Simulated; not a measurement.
**Geometry relaxation of Ge₁₃H₂₀ (part 2 of 2)**

The same run, continued: Ge₁₃H₂₀ (Ge13H20 off sphere); RKS PBE-D4/def2-SVP. The geometry: GFN2-xTB start.

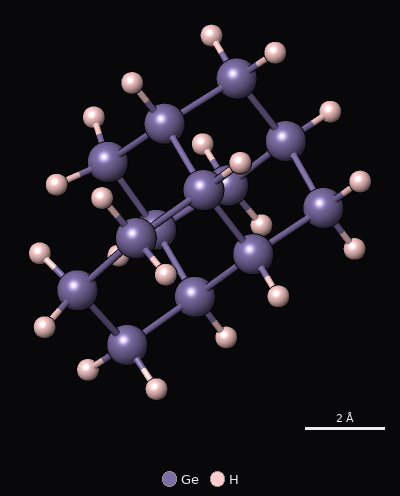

*The geometry at step 2 of the log (ball-and-stick view, seen at a tilt).*

Output, continued:
```
relax step   4: F+E_penalty+E_count = -734867.12439854 eV  Δ(F+E_penalty+E_count) = -2.182e-3 eV  max|allowed force component| = 2.047e-2 eV/Å  Δτ_max = 0.0156 Å  (21 SCF iters, accepted)
Total energy: -734867.12447831 eV, -27005.8687137505 hartree
Atom 0 at     0.684453    -3.528166     0.548871 Å, force     0.000132    -0.012940     0.001931 eV/Å
Atom 1 at    -2.352144     2.354179    -2.240860 Å, force     0.011083    -0.011484    -0.013583 eV/Å
Atom 2 at     0.835282    -0.837266    -2.334811 Å, force    -0.000426     0.000417    -0.012215 eV/Å
Atom 3 at    -2.116569    -0.695315     0.436103 Å, force    -0.004100    -0.003989     0.008707 eV/Å
Atom 4 at     0.675452    -0.677232     3.329517 Å, force     0.001454    -0.001598     0.017976 eV/Å
Atom 5 at     0.694206     2.115687     0.436858 Å, force     0.004420     0.004372     0.008678 eV/Å
Atom 6 at     3.527940    -0.680946     0.548547 Å, force     0.012803    -0.000293     0.002230 eV/Å
Atom 7 at    -3.592159     0.724684    -0.904999 Å, force    -0.020474     0.006407     0.004811 eV/Å
Atom 8 at    -0.687598    -2.138622    -0.930636 Å, force     0.005955     0.000537    -0.000867 eV/Å
Atom 9 at     2.103990    -2.102213     1.944666 Å, force    -0.008234     0.008249    -0.005213 eV/Å
Atom 10 at    -0.724988     3.593889    -0.902003 Å, force    -0.006494     0.019958     0.004831 eV/Å
Atom 11 at     2.136137     0.687444    -0.932126 Å, force    -0.000390    -0.005568    -0.000647 eV/Å
Atom 12 at    -0.712789     0.711420     1.868375 Å, force    -0.005406     0.005273     0.004743 eV/Å
Atom 13 at     1.568142    -4.489117    -0.301800 Å, force    -0.002845     0.005322     0.005538 eV/Å
Atom 14 at    -0.228779    -4.400490     1.461073 Å, force     0.004029     0.005963    -0.006808 eV/Å
Atom 15 at    -3.356212     3.357746    -2.882018 Å, force     0.004524    -0.004487    -0.004722 eV/Å
Atom 16 at    -1.615754     1.619559    -3.396968 Å, force    -0.008542     0.008645     0.011909 eV/Å
Atom 17 at     1.818367    -1.819766    -3.040074 Å, force    -0.003984     0.004124    -0.003162 eV/Å
Atom 18 at     0.060675    -0.063631    -3.440115 Å, force     0.003365    -0.003314     0.007445 eV/Å
Atom 19 at    -2.997411    -1.614416     1.342158 Å, force     0.002925    -0.001045    -0.002101 eV/Å
Atom 20 at    -0.231850    -1.553796     4.244106 Å, force     0.006764     0.004959    -0.008018 eV/Å
Atom 21 at     1.548957     0.229523     4.247531 Å, force    -0.004697    -0.006665    -0.008247 eV/Å
Atom 22 at     1.614823     2.994324     1.343528 Å, force     0.000967    -0.002724    -0.002095 eV/Å
Atom 23 at     4.491626    -1.563478    -0.300188 Å, force    -0.005459     0.002713     0.005294 eV/Å
Atom 24 at     4.397357     0.235179     1.460631 Å, force    -0.005731    -0.004218    -0.006757 eV/Å
Atom 25 at    -4.485875    -0.150542    -1.834163 Å, force     0.009149     0.006496     0.006295 eV/Å
Atom 26 at    -4.536041     1.497220     0.065048 Å, force     0.009614    -0.005639    -0.010127 eV/Å
Atom 27 at    -1.579714    -3.051059    -1.829744 Å, force    -0.002934     0.000629    -0.000192 eV/Å
Atom 28 at     2.998140    -2.995071     2.860538 Å, force     0.004296    -0.004445     0.001606 eV/Å
Atom 29 at     0.150751     4.489415    -1.828912 Å, force    -0.006690    -0.009102     0.006136 eV/Å
Atom 30 at    -1.498795     4.535696     0.068990 Å, force     0.005507    -0.009448    -0.010033 eV/Å
Atom 31 at     3.046879     1.580291    -1.832237 Å, force    -0.000420     0.002762    -0.000069 eV/Å
Atom 32 at    -1.636499     1.634871     2.725126 Å, force    -0.000161     0.000133    -0.003272 eV/Å
Dipole moment:     0.000743    -0.000625    -0.008146 e Å
Checks for a lower state left out: stability, starts, cluster_reference, orbital_swaps, neighbouring_geometries, increment
```

Trajectory as extended XYZ (Å, eV, eV/Å), 4 frames, from step=1 to step=4:
```
33
Properties=species:S:1:pos:R:3:forces:R:3 step=1 energy=-734866.72805
Ge    0.6934   -3.5193    0.5626    0.0031   0.2856   0.0174
Ge   -2.4204    2.4247   -2.2167    0.1710  -0.1754   0.0691
Ge    0.8617   -0.8659   -2.2395   -0.1051   0.0958   0.2576
Ge   -2.1361   -0.6449    0.4042    0.4185  -0.0549   0.0231
Ge    0.7180   -0.7200    3.2879   -0.0498   0.0454  -0.3157
Ge    0.6415    2.1355    0.4049    0.0689  -0.4300   0.0159
Ge    3.5178   -0.6876    0.5607   -0.2890  -0.0095   0.0216
Ge   -3.5853    0.7548   -0.9435    0.2433  -0.0015   0.1273
Ge   -0.6920   -2.1484   -0.8832    0.0603   0.3437   0.1436
Ge    2.1395   -2.1361    1.9336   -0.1720   0.1641  -0.1388
Ge   -0.7533    3.5900   -0.9409    0.0136  -0.2507   0.1093
Ge    2.1427    0.6905   -0.8866   -0.3425  -0.0377   0.1469
Ge   -0.6803    0.6785    1.8743   -0.0027  -0.0008  -0.4419
H     1.5134   -4.4929   -0.2691    0.4386  -0.2588  -0.4681
H    -0.1320   -4.4549    1.4289   -0.4591  -0.2429   0.4857
H    -3.3866    3.3883   -2.8738   -0.5325   0.5323  -0.1261
H    -1.7579    1.7617   -3.4105    0.3987  -0.3953  -0.4247
H     1.8147   -1.8185   -2.9391    0.5156  -0.5147  -0.1684
H     0.1776   -0.1816   -3.4129   -0.4129   0.4108  -0.3439
H    -3.0251   -1.5307    1.2913   -0.2634  -0.2321   0.2254
H    -0.1621   -1.5154    4.2378   -0.4621  -0.4652   0.2487
H     1.5085    0.1586    4.2429    0.4666   0.4654   0.2544
H     1.5312    3.0206    1.2919    0.2340   0.2635   0.2272
H     4.4958   -1.5062   -0.2663    0.2666  -0.4411  -0.4710
H     4.4472    0.1408    1.4301    0.2467   0.4667   0.4872
H    -4.5036   -0.0768   -1.8201   -0.2315  -0.4598  -0.5118
H    -4.5736    1.4407   -0.0165   -0.3019   0.3880   0.5302
H    -1.5227   -3.0572   -1.7967   -0.2558  -0.2511  -0.2494
H     3.0125   -3.0066    2.8437    0.2546  -0.2534   0.2409
H     0.0831    4.5081   -1.8141    0.4498   0.2274  -0.5004
H    -1.4403    4.5735   -0.0112   -0.3954   0.3164   0.5357
H     3.0480    1.5237   -1.8021    0.2471   0.2498  -0.2452
H    -1.5754    1.5728    2.7479   -0.2215   0.2200   0.2381
33
Properties=species:S:1:pos:R:3:forces:R:3 step=2 energy=-734867.07037
Ge    0.6659   -3.5213    0.5547    0.0754   0.1020  -0.0865
Ge   -2.3500    2.3530   -2.2469    0.0052  -0.0066   0.2404
Ge    0.8472   -0.8506   -2.3330   -0.0842   0.0849   0.1821
Ge   -2.1341   -0.7164    0.4608    0.0798   0.2166  -0.2037
Ge    0.6705   -0.6727    3.3009   -0.0444   0.0423  -0.0496
Ge    0.7152    2.1314    0.4614   -0.2200  -0.0744  -0.2021
Ge    3.5216   -0.6611    0.5540   -0.1060  -0.0787  -0.0856
Ge   -3.5732    0.7219   -0.8999    0.0864  -0.1054  -0.0035
Ge   -0.7008   -2.1355   -0.9347    0.0638   0.0515   0.1802
Ge    2.1067   -2.1040    1.9363   -0.0975   0.1003  -0.1121
Ge   -0.7212    3.5749   -0.8966    0.1100  -0.0898  -0.0066
Ge    2.1323    0.6995   -0.9373   -0.0513  -0.0643   0.1768
Ge   -0.7344    0.7320    1.8680    0.1913  -0.1905  -0.0170
H     1.5431   -4.4358   -0.3469    0.0198  -0.1091   0.0484
H    -0.2203   -4.3903    1.4907   -0.0191  -0.0551  -0.0330
H    -3.3719    3.3732   -2.8179   -0.0204   0.0220  -0.0975
H    -1.6286    1.6339   -3.4169   -0.0061   0.0048  -0.0343
H     1.8506   -1.8533   -2.9690    0.0058  -0.0069  -0.0822
H     0.0819   -0.0870   -3.4514    0.0375  -0.0367  -0.0313
H    -3.0553   -1.6067    1.3472    0.0269  -0.0516   0.0533
H    -0.2586   -1.5486    4.1884    0.0292  -0.0098   0.0952
H     1.5420    0.2554    4.1936    0.0097  -0.0284   0.0946
H     1.6092    3.0487    1.3482    0.0499  -0.0259   0.0541
H     4.4412   -1.5364   -0.3437    0.1091  -0.0211   0.0466
H     4.3855    0.2299    1.4900    0.0572   0.0218  -0.0304
H    -4.4172   -0.1676   -1.8551   -0.1128  -0.0024   0.0046
H    -4.5136    1.4562    0.0959   -0.0833   0.0618  -0.0552
H    -1.5601   -3.0537   -1.8491   -0.0893  -0.0420  -0.0311
H     2.9992   -2.9938    2.8457    0.0514  -0.0528   0.0677
H     0.1707    4.4207   -1.8478    0.0026   0.1124   0.0011
H    -1.4568    4.5140    0.0985   -0.0656   0.0875  -0.0466
H     3.0480    1.5594   -1.8539    0.0403   0.0893  -0.0295
H    -1.6348    1.6307    2.7662   -0.0511   0.0540  -0.0073
33
Properties=species:S:1:pos:R:3:forces:R:3 step=3 energy=-734867.12222
Ge    0.6855   -3.5267    0.5493   -0.0087  -0.0800   0.0143
Ge   -2.3550    2.3570   -2.2405    0.0341  -0.0344  -0.0849
Ge    0.8364   -0.8383   -2.3332   -0.0046   0.0046  -0.0642
Ge   -2.1150   -0.6958    0.4359   -0.0125  -0.0312   0.0348
Ge    0.6750   -0.6767    3.3261    0.0037  -0.0040   0.1110
Ge    0.6947    2.1141    0.4367    0.0313   0.0124   0.0349
Ge    3.5265   -0.6821    0.5490    0.0799   0.0094   0.0143
Ge   -3.5904    0.7243   -0.9022   -0.1064   0.0261  -0.0061
Ge   -0.6865   -2.1392   -0.9293   -0.0050  -0.0055  -0.0296
Ge    2.1042   -2.1024    1.9462    0.0066  -0.0068  -0.0107
Ge   -0.7245    3.5921   -0.8992   -0.0265   0.1064  -0.0059
Ge    2.1368    0.6864   -0.9307    0.0057   0.0051  -0.0294
Ge   -0.7112    0.7099    1.8665   -0.0391   0.0393   0.0076
H     1.5677   -4.4943   -0.2990   -0.0151   0.0326   0.0163
H    -0.2305   -4.4020    1.4600    0.0238   0.0321  -0.0210
H    -3.3550    3.3564   -2.8975    0.0072  -0.0070   0.0351
H    -1.6203    1.6239   -3.4032   -0.0164   0.0166   0.0619
H     1.8168   -1.8182   -3.0487   -0.0095   0.0097   0.0211
H     0.0621   -0.0649   -3.4412    0.0069  -0.0069   0.0322
H    -2.9924   -1.6175    1.3459    0.0124   0.0185  -0.0220
H    -0.2330   -1.5528    4.2451    0.0277   0.0244  -0.0374
H     1.5482    0.2305    4.2486   -0.0243  -0.0274  -0.0379
H     1.6179    2.9893    1.3472   -0.0184  -0.0119  -0.0218
H     4.4967   -1.5631   -0.2976   -0.0326   0.0149   0.0162
H     4.3990    0.2368    1.4596   -0.0318  -0.0243  -0.0211
H    -4.4921   -0.1510   -1.8285    0.0417   0.0277   0.0256
H    -4.5381    1.4995    0.0678    0.0494  -0.0317  -0.0342
H    -1.5806   -3.0510   -1.8284    0.0077   0.0059   0.0074
H     2.9993   -2.9962    2.8607   -0.0024   0.0022   0.0005
H     0.1512    4.4957   -1.8232   -0.0279  -0.0418   0.0252
H    -1.5010    4.5376    0.0719    0.0316  -0.0493  -0.0344
H     3.0468    1.5814   -1.8308   -0.0055  -0.0081   0.0075
H    -1.6391    1.6374    2.7169    0.0172  -0.0173  -0.0051
33
Properties=species:S:1:pos:R:3:forces:R:3 step=4 energy=-734867.12440
Ge    0.6845   -3.5282    0.5489    0.0001  -0.0129   0.0019
Ge   -2.3521    2.3542   -2.2409    0.0111  -0.0115  -0.0136
Ge    0.8353   -0.8373   -2.3348   -0.0004   0.0004  -0.0122
Ge   -2.1166   -0.6953    0.4361   -0.0041  -0.0040   0.0087
Ge    0.6755   -0.6772    3.3295    0.0015  -0.0016   0.0180
Ge    0.6942    2.1157    0.4369    0.0044   0.0044   0.0087
Ge    3.5279   -0.6809    0.5485    0.0128  -0.0003   0.0022
Ge   -3.5922    0.7247   -0.9050   -0.0205   0.0064   0.0048
Ge   -0.6876   -2.1386   -0.9306    0.0060   0.0005  -0.0009
Ge    2.1040   -2.1022    1.9447   -0.0082   0.0082  -0.0052
Ge   -0.7250    3.5939   -0.9020   -0.0065   0.0200   0.0048
Ge    2.1361    0.6874   -0.9321   -0.0004  -0.0056  -0.0006
Ge   -0.7128    0.7114    1.8684   -0.0054   0.0053   0.0047
H     1.5681   -4.4891   -0.3018   -0.0028   0.0053   0.0055
H    -0.2288   -4.4005    1.4611    0.0040   0.0060  -0.0068
H    -3.3562    3.3577   -2.8820    0.0045  -0.0045  -0.0047
H    -1.6158    1.6196   -3.3970   -0.0085   0.0086   0.0119
H     1.8184   -1.8198   -3.0401   -0.0040   0.0041  -0.0032
H     0.0607   -0.0636   -3.4401    0.0034  -0.0033   0.0074
H    -2.9974   -1.6144    1.3422    0.0029  -0.0010  -0.0021
H    -0.2319   -1.5538    4.2441    0.0068   0.0050  -0.0080
H     1.5490    0.2295    4.2475   -0.0047  -0.0067  -0.0082
H     1.6148    2.9943    1.3435    0.0010  -0.0027  -0.0021
H     4.4916   -1.5635   -0.3002   -0.0055   0.0027   0.0053
H     4.3974    0.2352    1.4606   -0.0057  -0.0042  -0.0068
H    -4.4859   -0.1505   -1.8342    0.0091   0.0065   0.0063
H    -4.5360    1.4972    0.0650    0.0096  -0.0056  -0.0101
H    -1.5797   -3.0511   -1.8297   -0.0029   0.0006  -0.0002
H     2.9981   -2.9951    2.8605    0.0043  -0.0044   0.0016
H     0.1508    4.4894   -1.8289   -0.0067  -0.0091   0.0061
H    -1.4988    4.5357    0.0690    0.0055  -0.0094  -0.0100
H     3.0469    1.5803   -1.8322   -0.0004   0.0028  -0.0001
H    -1.6365    1.6349    2.7251   -0.0002   0.0001  -0.0033
```

Summary:

| quantity | value |
| --- | --- |
| outcome | converged |
| total energy | −734867.1245 eV |
| mean-field energy | −734865.2308 eV |
| dispersion energy | −1.8937 eV |
| HOMO | −6.18 eV |
| LUMO | −1.53 eV |
| largest force (length of the vector) at the end | 0.022 eV/Å |
| dipole moment | 0.04 D |
| hardware | 4 CPU threads and a GPU, shared host |
| wall time | 20 s (CPU time 32 s) |
| peak memory | 1.1 GiB |

Hardware used: one NVIDIA H100 GPU, with 4 threads of AMD EPYC 7R13. The machine and GPU were shared with other jobs. The program was a development build.
